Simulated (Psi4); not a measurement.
**C2H3O+ (SMILES CC#[O+]) at B3LYP/6-31G(d) (Cartesian functions)**

What is the energy change on altering one bond length of C2H3O+ at B3LYP/6-31G* (Cartesian functions)? 

The results are computed with Psi4 1.11.

7 further runs of the same task are left out: 5 that didn't finish, 2 set aside as unsound or not needed.

**1. Starting point**

C2H3O+ has 6 atoms, charge +1, and is taken as a singlet. SMILES: `CC#[O+]`. Geometry: relaxed at PBE0-D4/def2-TZVP.

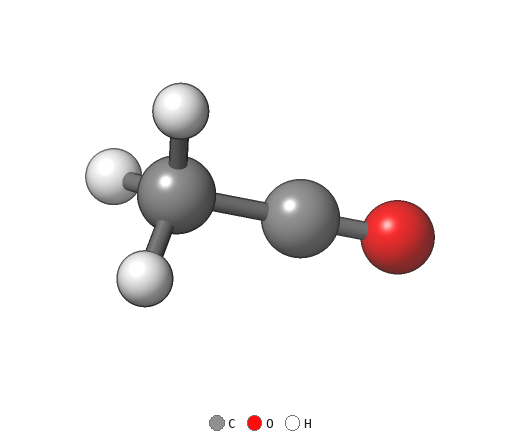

Viewed from a chosen angle; carbon grey, oxygen red, hydrogen white.

**2. The energy at B3LYP/6-31G(d) (Cartesian functions)**

c2h3o_ase.py reads:

```python
import numpy as np
from ase.calculators.psi4 import Psi4
from ase import Atoms

mol = Atoms(['C', 'C', 'O', 'H', 'H', 'H'], positions=[
    [-0.321600, 0.308400, -0.192600],
    [0.617700, -0.592600, 0.370000],
    [1.353900, -1.298000, 0.810700],
    [-0.073700, 0.447100, -1.253200],
    [-1.324100, -0.126000, -0.083500],
    [-0.252100, 1.261200, 0.348500],
])
calc = Psi4(atoms=mol, method='b3lyp', basis='6-31G*', memory='1600MB', num_threads=1, charge=1, multiplicity=1, label='c2h3o', reference='rks')
calc.psi4.set_options({'puream': False, 'e_convergence': 1e-09, 'd_convergence': 1e-08, 'scf_type': 'pk', 'dft_radial_points': 99, 'dft_spherical_points': 590})
mol.calc = calc

print(f'energy: {mol.get_potential_energy():.6f} eV')
```

Run with:

```
$ python c2h3o_ase.py
```

c2h3o.dat:

```text
[...]
  Running in c1 symmetry.
[...]
  Nuclear repulsion =   64.708135160100070
[...]
  Multiplicity = 1
[...]
  Nalpha       = 11
  Nbeta        = 11
[...]
    Number of basis functions: 51
[...]
   @RKS iter   1:  -152.80943292211694    2.10461e-02   1.02346e-02 DIIS/ADIIS
[...]
   @RKS iter  10:  -152.92284571128437   -6.25278e-13   8.43226e-10 DIIS
[...]
    Orbital Energies [Eh]
    ---------------------
    Doubly Occupied:
       1A    -19.562005     2A    -10.652812     3A    -10.502658
       4A     -1.472571     5A     -1.087253     6A     -0.841891
       7A     -0.787439     8A     -0.787434     9A     -0.780329
      10A     -0.695238    11A     -0.695224
[...]
  @RKS Final Energy:  -152.92284571128437
   => Energetics <=
    Nuclear Repulsion Energy =             64.7081351601000705
    One-Electron Energy =                -327.8068081492012880
    Two-Electron Energy =                 126.4846692462348301
    DFT Exchange-Correlation Energy =     -16.3088419684179797
    Empirical Dispersion Energy =           0.0000000000000000
    VV10 Nonlocal Energy =                  0.0000000000000000
    Total Energy =                       -152.9228457112843671
[...]
 Multipole Moments:
 ------------------------------------------------------------------------------------
     Multipole            Electronic (a.u.)      Nuclear  (a.u.)        Total (a.u.)
 ------------------------------------------------------------------------------------
 L = 1.  Multiply by 2.5417464519 to convert [e a0] to [Debye]
 Dipole X            :          2.2370400           -3.0822134           -0.8451734
 Dipole Y            :         -2.1455576            2.9556645            0.8101070
 Dipole Z            :          1.3398423           -1.8458973           -0.5060550
 Magnitude           :                                                    1.2754149
[...]
```

Standard output:

```text
energy: -4161.242587 eV
```

Run time: 9.9 s. Hardware: 1 thread of Intel Xeon Platinum 8259CL at 2.50GHz (Skylake/Cascade Lake), shared host; peak memory 0.7 GiB.

**3. The distorted shape: energy and forces at B3LYP/6-31G(d) (Cartesian functions)**

c2h3o.xyz reads:

```xyz
6
C2H3O
C     -0.332024     0.165496    -0.273756
C      0.607276    -0.735504     0.288844
O      1.343476    -1.440904     0.729544
H     -0.084124     0.304196    -1.334356
H     -1.334524    -0.268904    -0.164656
H     -0.252100     1.261200     0.348500
```

job.py reads:

```python
import psi4

psi4.set_memory(1600000000)
psi4.set_num_threads(1)
psi4.set_output_file('psi4.out', False)

with open('c2h3o.xyz') as f:
    atoms = ''.join(f.readlines()[2:])
molecule = psi4.geometry('1 1\n' + atoms + 'symmetry c1\nno_reorient\nno_com')

options = {'reference': 'rks', 'puream': False, 'e_convergence': 1e-09, 'd_convergence': 1e-08, 'scf_type': 'pk', 'dft_radial_points': 99, 'dft_spherical_points': 590}
psi4.set_options(options)

energy_value, wavefunction = psi4.gradient("b3lyp/6-31G*", molecule=molecule, return_wfn=True)
psi4.oeprop(wavefunction, "MULLIKEN_CHARGES", "WIBERG_LOWDIN_INDICES", "DIPOLE")
print('gradient / Eh bohr^-1')
print(energy_value.np.round(6))
print(f'energy = {wavefunction.energy():.10f} Eh')
```

Run with:

```
$ python job.py
```

psi4.out, shortened:

```text
[...]
  Running in c1 symmetry.
[...]
  Nuclear repulsion =   64.153246239277280
[...]
  Multiplicity = 1
[...]
  Nalpha       = 11
  Nbeta        = 11
[...]
    Number of basis functions: 51
[...]
   @RKS iter   1:  -152.80283665757153   -2.85342e-02   9.96299e-03 ADIIS/DIIS
[...]
   @RKS iter  10:  -152.91116720115804   -4.26326e-12   9.99065e-09 DIIS
[...]
  @RKS Final Energy:  -152.91116720115804
   => Energetics <=
    Nuclear Repulsion Energy =             64.1532462392772800
    One-Electron Energy =                -326.8150288114846944
    Two-Electron Energy =                 126.0196751708496663
    DFT Exchange-Correlation Energy =     -16.2690597998002779
    Empirical Dispersion Energy =           0.0000000000000000
    VV10 Nonlocal Energy =                  0.0000000000000000
    Total Energy =                       -152.9111672011580367
[...]
  -Total Gradient:
     Atom            X                  Y                   Z
    ------   -----------------  -----------------  -----------------
       1       -0.000361623830    -0.055037948875    -0.027402191396
       2        0.020073357914    -0.021514147098     0.010957022524
       3       -0.026549401193     0.025331302861    -0.015977440674
       4        0.000397488082    -0.003241107684     0.000751490311
       5        0.002104184695    -0.002467087691    -0.000852424994
       6        0.004335903034     0.056928638608     0.032523286912
[...]
 Multipole Moments:
 ------------------------------------------------------------------------------------
     Multipole            Electronic (a.u.)      Nuclear  (a.u.)        Total (a.u.)
 ------------------------------------------------------------------------------------
 L = 1.  Multiply by 2.5417464519 to convert [e a0] to [Debye]
 Dipole X            :        -20.1194312           20.2740628            0.1546316
 Dipole Y            :         25.4289074          -25.7962507           -0.3673433
 Dipole Z            :         -9.0405684            9.0260274           -0.0145410
 Magnitude           :                                                    0.3988277
[...]
  Mulliken Charges: (a.u.)
   Center  Symbol    Alpha    Beta     Spin     Total
       1     C     3.28437  3.28437  0.00000 -0.56875
       2     C     2.66023  2.66023  0.00000  0.67954
       3     O     4.05352  4.05352  0.00000 -0.10704
[...]
```

Standard output:

```text
gradient / Eh bohr^-1
[[-0.000362 -0.055038 -0.027402]
 [ 0.020073 -0.021514  0.010957]
 [-0.026549  0.025331 -0.015977]
 [ 0.000397 -0.003241  0.000751]
 [ 0.002104 -0.002467 -0.000852]
 [ 0.004336  0.056929  0.032523]]
energy = -152.9111672012 Eh
```

Run time: 12 s. Hardware: 1 thread of Intel Xeon Platinum 8259CL at 2.50GHz (Skylake/Cascade Lake), shared host; peak memory 0.69 GiB.

**4. Outcome**

Level: B3LYP/6-31G* (Cartesian functions).

| quantity | value |
| --- | --- |
| first shape: total energy | -152.92285 Eh |
| first shape: HOMO energy | -18.92 eV |
| first shape: LUMO energy | -8.51 eV |
| first shape: HOMO–LUMO gap | 10.40 eV |
| distorted shape: total energy | -152.91117 Eh |
| distorted shape: HOMO energy | -18.29 eV |
| distorted shape: LUMO energy | -8.56 eV |
| distorted shape: HOMO–LUMO gap | 9.73 eV |
| distorted shape: largest force on an atom | 3.379 eV/Å |
| energy change with the C1–H6 bond stretched from 1.098 to 1.263 Å | 0.318 eV |

What this shows: With the C1–H6 bond stretched from 1.098 to 1.263 Å the energy rises by 0.32 eV (7.3 kcal/mol). The first shape isn't relaxed at this level, so the change isn't measured from a minimum.
